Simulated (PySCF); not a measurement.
# C₃H₇AlClN: NMR shifts at several levels of theory, part 2 of 2

PySCF 2.14.0. Atoms count from 0. The steps go on from the part before.

## 8. Shielding tensors: CAM-B3LYP/pcSseg-1

What the job is given:

```
{"job": {"kind": "nmr", "xc": "CAM-B3LYP", "basis": "pcSseg-1", "pop": false}, "charge": 0, "multiplicity": 1}
C     -2.198673     0.522678    -0.419082
C     -1.437641    -0.702148     0.089788
C     -0.001123    -0.548410    -0.043619
N      1.131549    -0.379321    -0.162045
Al     3.099636     0.084349    -0.255484
Cl     2.875412     1.919427    -1.355445
H     -1.992612     0.704057    -1.482881
H     -3.277449     0.356984    -0.297067
H     -1.919516     1.423974     0.143837
H     -1.723335    -1.613990    -0.459764
H     -1.646632    -0.894447     1.154932
H      3.414749     0.255176     1.296739
H      3.683390    -1.144171    -1.081636
```

Level: GIAO CAM-B3LYP/pcSseg-1 NMR shielding, non-relativistic, gas phase.

Output:

```text
coarse grid: 11912 points
cycle   1  E = -875.7588114441  dE =  3.859e-01  |g| = 4.919e-01  |ddm| = 3.055e+00
cycle   2  E = -875.7082732862  dE =  5.054e-02  |g| = 7.735e-01  |ddm| = 8.811e-01
cycle   3  E = -875.8263177394  dE = -1.180e-01  |g| = 1.089e-01  |ddm| = 4.244e-01
cycle   4  E = -875.8286930607  dE = -2.375e-03  |g| = 4.232e-02  |ddm| = 1.186e-01
cycle   5  E = -875.8290553399  dE = -3.623e-04  |g| = 3.875e-03  |ddm| = 3.299e-02
cycle   6  E = -875.8290593542  dE = -4.014e-06  |g| = 1.802e-03  |ddm| = 5.998e-03
final grid: 105856 points
cycle   7  E = -875.8673417359  dE = -1.799e-05  |g| = 4.126e-03  |ddm| = 1.236e-02
cycle   8  E = -875.8673420999  dE = -3.639e-07  |g| = 4.050e-03  |ddm| = 5.277e-03
cycle   9  E = -875.8673458125  dE = -3.713e-06  |g| = 8.818e-04  |ddm| = 2.685e-03
cycle  10  E = -875.8673459620  dE = -1.495e-07  |g| = 2.313e-04  |ddm| = 5.327e-04
cycle  11  E = -875.8673459722  dE = -1.018e-08  |g| = 3.579e-05  |ddm| = 1.529e-04
cycle  12  E = -875.8673459725  dE = -3.147e-10  |g| = 1.059e-05  |ddm| = 3.834e-05
converged SCF energy = -875.8673459725

GIAO shielding tensors (ppm)
atom      isotropic    diamagn.    paramagn.     s11        s22        s33       span
  0 C      171.839     245.067     -73.229    163.406    168.377    183.732     20.326
  1 C      171.057     249.502     -78.445    157.359    171.990    183.822     26.462
  2 C       51.341     269.425    -218.084    -59.622    -57.464    271.108    330.730
  3 N       23.582     337.264    -313.682   -127.075   -120.364    318.184    445.259
  4 Al     433.820     793.643    -359.822    379.606    439.841    482.014    102.408
  5 Cl     999.129    1150.035    -150.906    908.997   1037.641   1050.749    141.752
  6 H       29.733      28.969       0.764     25.700     28.094     35.407      9.707
  7 H       29.993      26.591       3.402     25.388     27.052     37.540     12.151
  8 H       29.729      29.548       0.181     25.700     28.106     35.379      9.679
  9 H       28.955      28.190       0.765     23.984     27.536     35.346     11.362
 10 H       28.926      29.130      -0.203     23.968     27.551     35.259     11.292
 11 H       27.315      28.964      -1.649     24.333     25.416     32.197      7.864
 12 H       27.394      28.426      -1.032     24.365     25.358     32.460      8.095
```

Wall time 20 s (1 thread of Arm Neoverse V1, shared host); peak memory 0.89 GiB.

In short: δ C2 131.1, C1 11.4, C0 10.6, N3 243.7, H11 3.97, H9 2.39 ppm (means over like atoms).

## 9. NMR shieldings: wB97X-D/pcSseg-1

The job, as its differences from that of step 8:

```diff
@@ -1,2 +1,2 @@
-{"job": {"kind": "nmr", "xc": "CAM-B3LYP", "basis": "pcSseg-1", "pop": false}, "charge": 0, "multiplicity": 1}
+{"job": {"kind": "nmr", "xc": "wB97X-D", "basis": "pcSseg-1", "pop": false}, "charge": 0, "multiplicity": 1}
 C     -2.198673     0.522678    -0.419082
```

Method: GIAO wB97X-D/pcSseg-1 NMR shielding, non-relativistic, gas phase.

Output:

```text
coarse grid: 11912 points
cycle   1  E = -875.7519874489  dE =  4.058e-01  |g| = 5.018e-01  |ddm| = 3.038e+00
cycle   2  E = -875.7247006552  dE =  2.729e-02  |g| = 7.128e-01  |ddm| = 8.442e-01
cycle   3  E = -875.8254020480  dE = -1.007e-01  |g| = 9.235e-02  |ddm| = 3.862e-01
cycle   4  E = -875.8272184113  dE = -1.816e-03  |g| = 3.782e-02  |ddm| = 1.073e-01
cycle   5  E = -875.8275192136  dE = -3.008e-04  |g| = 3.782e-03  |ddm| = 3.448e-02
cycle   6  E = -875.8275251486  dE = -5.935e-06  |g| = 1.254e-03  |ddm| = 8.039e-03
final grid: 105856 points
cycle   7  E = -875.8696406839  dE = -1.388e-04  |g| = 6.378e-03  |ddm| = 3.722e-02
cycle   8  E = -875.8696404253  dE =  2.586e-07  |g| = 7.044e-03  |ddm| = 9.920e-03
cycle   9  E = -875.8696496748  dE = -9.249e-06  |g| = 1.683e-03  |ddm| = 4.275e-03
cycle  10  E = -875.8696502393  dE = -5.645e-07  |g| = 3.096e-04  |ddm| = 1.157e-03
cycle  11  E = -875.8696502639  dE = -2.462e-08  |g| = 6.312e-05  |ddm| = 3.491e-04
cycle  12  E = -875.8696502650  dE = -1.119e-09  |g| = 2.321e-05  |ddm| = 8.769e-05
cycle  13  E = -875.8696502652  dE = -1.567e-10  |g| = 4.657e-06  |ddm| = 2.914e-05
converged SCF energy = -875.8696502652

GIAO shielding tensors (ppm)
atom      isotropic    diamagn.    paramagn.     s11        s22        s33       span
  0 C      173.311     246.103     -72.792    165.155    169.923    184.855     19.701
  1 C      172.463     249.964     -77.501    158.629    173.026    185.735     27.106
  2 C       53.946     269.684    -215.737    -55.907    -53.712    271.458    327.365
  3 N       26.472     337.609    -311.137   -122.781   -116.628    318.824    441.605
  4 Al     442.323     793.645    -351.322    388.627    447.209    491.133    102.507
  5 Cl    1006.547    1149.952    -143.405    920.993   1043.569   1055.078    134.084
  6 H       29.786      29.002       0.785     25.711     28.128     35.520      9.809
  7 H       30.056      26.717       3.338     25.421     27.051     37.695     12.274
  8 H       29.782      29.570       0.212     25.712     28.141     35.495      9.783
  9 H       29.024      28.298       0.727     24.047     27.554     35.473     11.426
 10 H       28.994      29.188      -0.194     24.031     27.569     35.383     11.353
 11 H       27.360      28.983      -1.623     24.389     25.462     32.229      7.840
 12 H       27.440      28.436      -0.996     24.421     25.405     32.494      8.073
```

Run time: 25 s. Hardware: 1 thread of Arm Neoverse V1, shared host; peak memory 0.81 GiB.

Key values: δ C2 130.6, C1 12.1, C0 11.2, N3 237.5, H11 3.98, H9 2.37 ppm (means over like atoms).

## 10. Shielding tensors: LC-wPBE/pcSseg-1

The job, as its differences from that of step 9:

```diff
@@ -1,2 +1,2 @@
-{"job": {"kind": "nmr", "xc": "wB97X-D", "basis": "pcSseg-1", "pop": false}, "charge": 0, "multiplicity": 1}
+{"job": {"kind": "nmr", "xc": "LC-wPBE", "basis": "pcSseg-1", "pop": false}, "charge": 0, "multiplicity": 1}
 C     -2.198673     0.522678    -0.419082
```

Level: GIAO LC-wPBE/pcSseg-1 NMR shielding, non-relativistic, gas phase.

Output:

```text
coarse grid: 11912 points
cycle   1  E = -875.4807670200  dE =  4.451e-01  |g| = 5.244e-01  |ddm| = 3.020e+00
cycle   2  E = -875.4811410528  dE = -3.740e-04  |g| = 6.625e-01  |ddm| = 8.079e-01
cycle   3  E = -875.5643701310  dE = -8.323e-02  |g| = 8.936e-02  |ddm| = 3.442e-01
cycle   4  E = -875.5661682557  dE = -1.798e-03  |g| = 3.795e-02  |ddm| = 1.033e-01
cycle   5  E = -875.5664759238  dE = -3.077e-04  |g| = 4.354e-03  |ddm| = 3.737e-02
cycle   6  E = -875.5664851962  dE = -9.272e-06  |g| = 1.107e-03  |ddm| = 9.500e-03
final grid: 105856 points
cycle   7  E = -875.6168083854  dE = -4.818e-05  |g| = 4.610e-03  |ddm| = 2.480e-02
cycle   8  E = -875.6168108452  dE = -2.460e-06  |g| = 2.476e-03  |ddm| = 3.533e-03
cycle   9  E = -875.6168114319  dE = -5.867e-07  |g| = 5.949e-04  |ddm| = 1.491e-03
cycle  10  E = -875.6168114851  dE = -5.323e-08  |g| = 2.860e-04  |ddm| = 4.347e-04
cycle  11  E = -875.6168115021  dE = -1.696e-08  |g| = 7.409e-05  |ddm| = 1.719e-04
cycle  12  E = -875.6168115034  dE = -1.282e-09  |g| = 1.113e-05  |ddm| = 6.468e-05
cycle  13  E = -875.6168115034  dE = -4.525e-11  |g| = 2.758e-06  |ddm| = 2.022e-05
converged SCF energy = -875.6168115034

GIAO shielding tensors (ppm)
atom      isotropic    diamagn.    paramagn.     s11        s22        s33       span
  0 C      178.419     245.893     -67.474    170.567    175.564    189.127     18.560
  1 C      177.383     249.266     -71.883    163.909    177.648    190.592     26.683
  2 C       54.676     269.733    -215.057    -56.283    -54.440    274.750    331.033
  3 N       30.174     337.814    -307.640   -118.484   -112.021    321.027    439.511
  4 Al     440.156     793.620    -353.464    387.532    443.296    489.641    102.109
  5 Cl    1020.317    1149.778    -129.460    940.076   1053.575   1067.301    127.224
  6 H       29.747      28.840       0.907     25.501     28.003     35.736     10.235
  7 H       30.008      26.742       3.266     25.187     26.903     37.934     12.748
  8 H       29.741      29.372       0.370     25.500     28.017     35.707     10.207
  9 H       29.027      28.297       0.730     23.949     27.411     35.722     11.773
 10 H       28.997      29.112      -0.114     23.935     27.425     35.632     11.697
 11 H       27.384      28.943      -1.560     24.415     25.514     32.222      7.807
 12 H       27.456      28.403      -0.947     24.438     25.447     32.483      8.045
```

Wall time 28 s (1 thread of Arm Neoverse V1, shared host); peak memory 0.79 GiB.

Key values: δ C2 133.9, C1 11.2, C0 10.1, N3 237.6, H11 3.91, H9 2.31 ppm (means over like atoms).

## 11. Shielding tensors: PBE0/6-31G

The job, as its differences from that of step 10:

```diff
@@ -1,2 +1,2 @@
-{"job": {"kind": "nmr", "xc": "LC-wPBE", "basis": "pcSseg-1", "pop": false}, "charge": 0, "multiplicity": 1}
+{"job": {"kind": "nmr", "xc": "PBE0", "basis": "6-31G", "pop": true}, "charge": 0, "multiplicity": 1}
 C     -2.198673     0.522678    -0.419082
```

Level: GIAO PBE0/6-31G NMR shielding, non-relativistic, gas phase.

Output:

```text
coarse grid: 11912 points
cycle   1  E = -875.3782170071  dE =  4.251e-01  |g| = 4.542e-01  |ddm| = 3.214e+00
cycle   2  E = -875.2714457578  dE =  1.068e-01  |g| = 8.641e-01  |ddm| = 1.239e+00
cycle   3  E = -875.4349586804  dE = -1.635e-01  |g| = 1.689e-01  |ddm| = 6.855e-01
cycle   4  E = -875.4419879231  dE = -7.029e-03  |g| = 3.381e-02  |ddm| = 1.856e-01
cycle   5  E = -875.4422653903  dE = -2.775e-04  |g| = 4.151e-03  |ddm| = 3.367e-02
cycle   6  E = -875.4422702123  dE = -4.822e-06  |g| = 1.285e-03  |ddm| = 6.496e-03
final grid: 105856 points
cycle   7  E = -875.3832870037  dE = -1.041e-05  |g| = 5.684e-03  |ddm| = 1.547e-02
cycle   8  E = -875.3832862940  dE =  7.097e-07  |g| = 5.985e-03  |ddm| = 1.074e-02
cycle   9  E = -875.3832957403  dE = -9.446e-06  |g| = 7.920e-04  |ddm| = 5.523e-03
cycle  10  E = -875.3832958711  dE = -1.308e-07  |g| = 2.618e-04  |ddm| = 6.804e-04
cycle  11  E = -875.3832958860  dE = -1.488e-08  |g| = 3.512e-05  |ddm| = 2.364e-04
cycle  12  E = -875.3832958864  dE = -3.679e-10  |g| = 8.502e-06  |ddm| = 5.326e-05
converged SCF energy = -875.3832958864

GIAO shielding tensors (ppm)
atom      isotropic    diamagn.    paramagn.     s11        s22        s33       span
  0 C      188.410     244.602     -56.193    179.281    184.917    201.030     21.749
  1 C      186.961     245.208     -58.247    171.602    186.174    203.108     31.506
  2 C       81.142     271.899    -190.756    -14.808    -13.243    271.478    286.285
  3 N       56.983     337.981    -280.998    -78.464    -72.910    322.322    400.786
  4 Al     482.065     794.911    -312.846    445.943    484.523    515.729     69.786
  5 Cl    1035.246    1149.397    -114.152    935.823   1021.866   1148.048    212.225
  6 H       30.862      28.530       2.331     26.608     29.349     36.628     10.020
  7 H       31.199      28.243       2.956     26.277     28.409     38.910     12.633
  8 H       30.863      28.632       2.230     26.609     29.377     36.602      9.994
  9 H       30.050      28.530       1.520     24.749     28.809     36.592     11.843
 10 H       30.018      28.766       1.253     24.737     28.834     36.485     11.748
 11 H       27.674      28.863      -1.189     24.194     26.214     32.614      8.420
 12 H       27.760      28.607      -0.847     24.280     26.137     32.863      8.584
```

Run time: 7.7 s. Hardware: 1 thread of Arm Neoverse V1, shared host; peak memory 0.46 GiB.

In short: δ C2 118.4, C1 12.6, C0 11.1, N3 203.7, H11 4.89, H9 2.58 ppm (means over like atoms).

## 12. NMR shieldings: PBE0/STO-3G

The job, as its differences from that of step 11:

```diff
@@ -1,2 +1,2 @@
-{"job": {"kind": "nmr", "xc": "PBE0", "basis": "6-31G", "pop": true}, "charge": 0, "multiplicity": 1}
+{"job": {"kind": "nmr", "xc": "PBE0", "basis": "STO-3G", "pop": true}, "charge": 0, "multiplicity": 1}
 C     -2.198673     0.522678    -0.419082
```

Method: GIAO PBE0/STO-3G NMR shielding, non-relativistic, gas phase.

Output:

```text
coarse grid: 11912 points
cycle   1  E = -865.4198677682  dE =  3.151e-02  |g| = 5.693e-01  |ddm| = 4.342e+00
cycle   2  E = -865.1445634490  dE =  2.753e-01  |g| = 1.210e+00  |ddm| = 1.801e+00
cycle   3  E = -865.5270614485  dE = -3.825e-01  |g| = 9.306e-02  |ddm| = 1.159e+00
cycle   4  E = -865.5300631578  dE = -3.002e-03  |g| = 1.906e-02  |ddm| = 1.720e-01
cycle   5  E = -865.5301620314  dE = -9.887e-05  |g| = 3.447e-03  |ddm| = 2.396e-02
cycle   6  E = -865.5301656689  dE = -3.638e-06  |g| = 7.216e-04  |ddm| = 5.125e-03
final grid: 105856 points
cycle   7  E = -865.4880497943  dE = -4.839e-06  |g| = 2.931e-03  |ddm| = 1.091e-02
cycle   8  E = -865.4880507319  dE = -9.376e-07  |g| = 2.419e-03  |ddm| = 6.848e-03
cycle   9  E = -865.4880523795  dE = -1.648e-06  |g| = 7.094e-04  |ddm| = 3.216e-03
cycle  10  E = -865.4880525072  dE = -1.276e-07  |g| = 6.392e-05  |ddm| = 6.889e-04
cycle  11  E = -865.4880525083  dE = -1.156e-09  |g| = 9.899e-06  |ddm| = 8.690e-05
cycle  12  E = -865.4880525083  dE = -2.797e-11  |g| = 2.459e-06  |ddm| = 1.516e-05
converged SCF energy = -865.4880525083

GIAO shielding tensors (ppm)
atom      isotropic    diamagn.    paramagn.     s11        s22        s33       span
  0 C      216.143     243.201     -27.058    210.237    210.243    227.948     17.711
  1 C      212.348     244.948     -32.600    197.673    213.225    226.145     28.471
  2 C      139.729     268.220    -128.491     70.557     71.166    277.464    206.907
  3 N      136.187     326.915    -190.728     42.218     42.683    323.661    281.443
  4 Al     457.207     781.439    -324.232    430.036    456.046    485.538     55.502
  5 Cl    1197.952    1132.147      65.805   1091.834   1200.919   1301.103    209.268
  6 H       31.119      30.228       0.891     26.278     28.971     38.108     11.830
  7 H       31.213      27.961       3.252     25.745     27.782     40.112     14.367
  8 H       31.119      30.800       0.319     26.278     28.992     38.087     11.809
  9 H       30.366      29.504       0.862     24.727     28.115     38.257     13.529
 10 H       30.337      30.187       0.150     24.707     28.138     38.167     13.460
 11 H       30.855      31.519      -0.664     27.761     29.212     35.592      7.831
 12 H       30.932      30.771       0.161     27.827     29.146     35.824      7.997
```

Run time: 4.1 s. Hardware: 1 thread of Arm Neoverse V1, shared host; peak memory 0.4 GiB.

This run: δ C2 95.0, C1 22.3, C0 18.5, N3 158.5, H9 2.25, H11 1.71 ppm (means over like atoms).

## 13. Run by run: NMR shifts

Shifts (ppm) of some atoms, chosen among heavy atoms and hydrogens apart, means over like atoms, with basis size and wall time:

```csv
run,C2,C1,H11,H9,N3,Al4,Cl5,functions,time
PBE0/pcSseg-1,130.0,12.2,4.09,2.44,238.9,50.7,-56,151,19 s
mPW1PW91/pcSseg-1,129.9,12.4,4.04,2.44,238.2,48.8,-60,151,18 s
WP04/pcSseg-1,125.6,15.4,3.14,2.44,225.7,32.9,-98,151,15 s
B97-2/pcSseg-1,127.2,12.7,3.93,2.44,231.4,46.6,-65,151,16 s
BHandHLYP/pcSseg-1,131.9,11.2,3.83,2.40,242.0,44.8,-68,151,15 s
CAM-B3LYP/pcSseg-1,131.1,11.4,3.97,2.39,243.7,52.0,-60,151,20 s
wB97X-D/pcSseg-1,130.6,12.1,3.98,2.37,237.5,49.9,-67,151,25 s
LC-wPBE/pcSseg-1,133.9,11.2,3.91,2.31,237.6,49.4,-73,151,28 s
PBE0/6-31G,118.4,12.6,4.89,2.58,203.7,60.5,-104,76,7.7 s
PBE0/STO-3G,95.0,22.3,1.71,2.25,158.5,17.8,-172,45,4.1 s
```

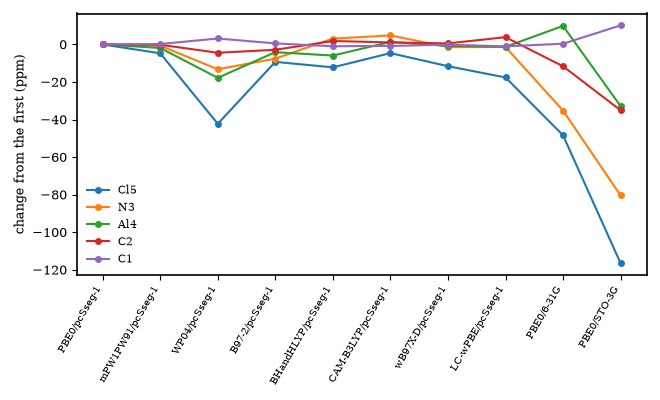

How five of the tabulated atoms move from run to run.

## 14. Results

The summary covers parts 1 to 2.

| quantity | value |
| --- | --- |
| point group | C1 |
| rotational constants (main isotopes) | 4.15, 0.91, 0.76 GHz |
| 13C shifts against TMS (PBE0/pcSseg-1) | 130.0, 12.2, 10.8 ppm |
| 1H shifts against TMS (PBE0/pcSseg-1, means over atoms taken as alike) | 4.09, 2.44, 1.49 ppm |
| 15N shifts against NH3 (PBE0/pcSseg-1) | 238.9 ppm |
| 27Al shifts against AlH4- (PBE0/pcSseg-1) | 50.7 ppm |
| 35Cl shifts against HCl (PBE0/pcSseg-1) | -56 ppm |
| range of the shift of Cl5 (minimal bases aside) | -104 to -56 ppm |
| property runs in this session | 10, of which 0 failed and 1 gave unsound results |

Single values in the summary come from the first sound run of each kind (PBE0/pcSseg-1), which need not be the best level. The start of the PBE0/def2-SVP relaxation was shaken at random by about 0.01 Å, so part of the energy gained, and of the first lengths quoted, undoes that. Over 45 steps the energy fell by 0.419 eV; of the close pairs, Al4–Cl5 changed most, 2.053 to 2.151 Å. No frequency check was run at this level, so the end point may be a saddle. At PBE0/pcSseg-1: Shielding is most anisotropic at N3 (span 439 ppm, paramagnetic term -310 ppm). Leaving out the minimal-basis runs, which are unusable for shieldings: In ppm, Cl5 moves most: its shift spreads over 48 ppm, from -104 (PBE0/6-31G) to -56 (PBE0/pcSseg-1). The geometry optimisation behind these runs did not converge, so the values belong to an unrelaxed structure.
